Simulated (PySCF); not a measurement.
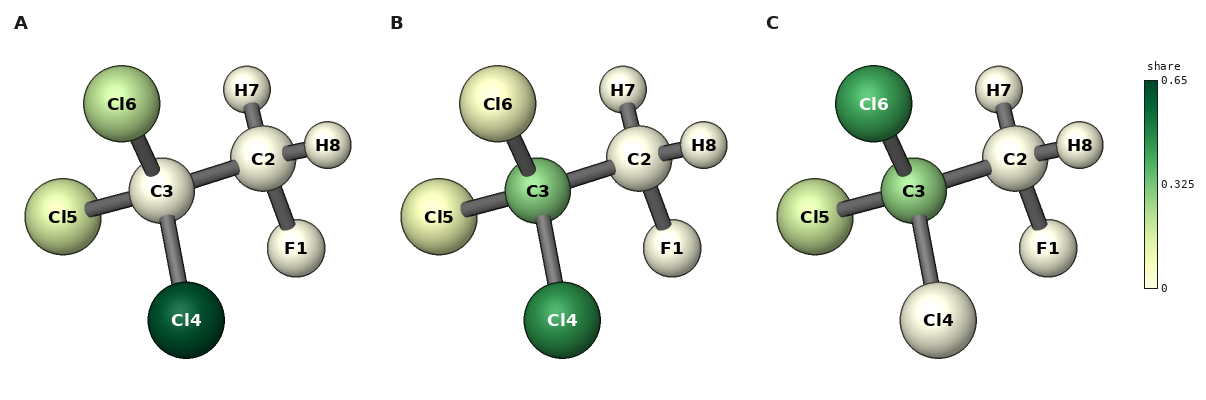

Each panel colours the atoms by their Löwdin share in one orbital (up to four of the largest shares; other atoms are shown as zero). Geometry: a frame of a GFN2-xTB molecular-dynamics simulation, not a minimum. Level of theory: PBE0/def2-SVPD (PySCF 2.14.0).

> The panels show the HOMO, LUMO, LUMO+1, in some order. Which is which?

A: HOMO, −8.83 eV; Cl4 0.61, Cl6 0.21, Cl5 0.16
B: LUMO, −1.34 eV; Cl4 0.46, C3 0.30, Cl5 0.10, Cl6 0.07
C: LUMO+1, −0.74 eV; Cl6 0.42, C3 0.28, Cl5 0.18

Time and hardware: the TDDFT PBE0/def2-SVPD run behind this (8 atoms in its input) took 34 s of wall time on one thread (processor not recorded).
